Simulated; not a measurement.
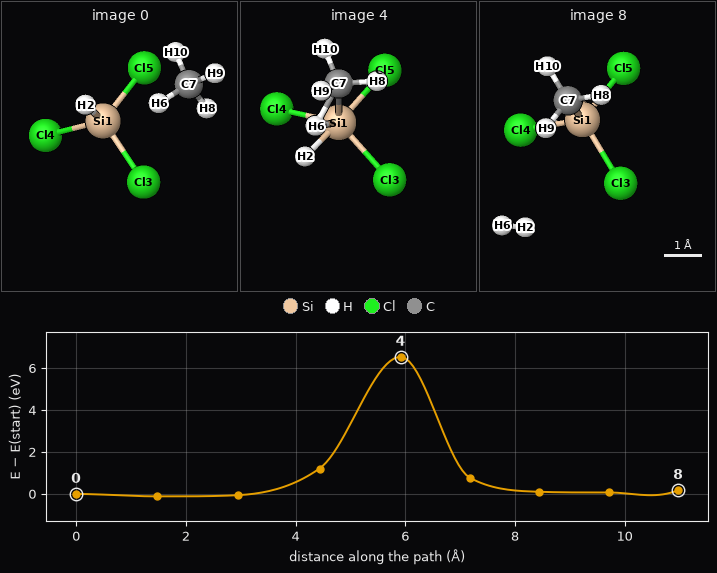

A search for the minimum-energy path of CH5Cl3Si, made up at the start of SiHCl₃ and CH₄ by the nudged elastic band. Images are numbered from 0 (start) to 8 (end). A ball-and-stick model, seen from a free direction.

Method: RHF/STO-3G. Run with 7 movable images; climbing image.

**Read off the barrier and say what moves.**

Breaking: H6–C7 (1.09 → 1.35 at the top → 3.89 Å), Si1–H2 (1.47 → 1.58 at the top → 3.66 Å). Forming: H2–H6 (2.92 → 1.09 at the top → 0.75 Å), Si1–C7 (3.91 → 2.07 at the top → 1.84 Å). The highest point, image 4, lies 6.54 eV above the start and 6.36 eV above the end; the end is at +0.18 eV relative to the start. Image 1 lies below both ends, at −0.12 eV, so an end isn't at the bottom of its valley. The band converged in 31 iterations. The largest component of the band force went from 19 to 0.036 eV/Å. The climbing image converged on the top of the path. The largest force component is 2.24 eV/Å at the start and 1.39 eV/Å at the end; unless such forces sit on atoms held in place, that end is no minimum, and the barrier measured from it can be far off.

Limits of the set-up: the start holds two separate molecules, 2.9 Å apart at their closest, whose relative position is a soft coordinate and is computed without a dispersion correction; Hartree-Fock leaves out electron correlation; STO-3G is a minimal basis, so the numbers are rough.

The run took 3.4 min on 8 threads of Intel Xeon @ 2.50GHz, with other jobs on the host.
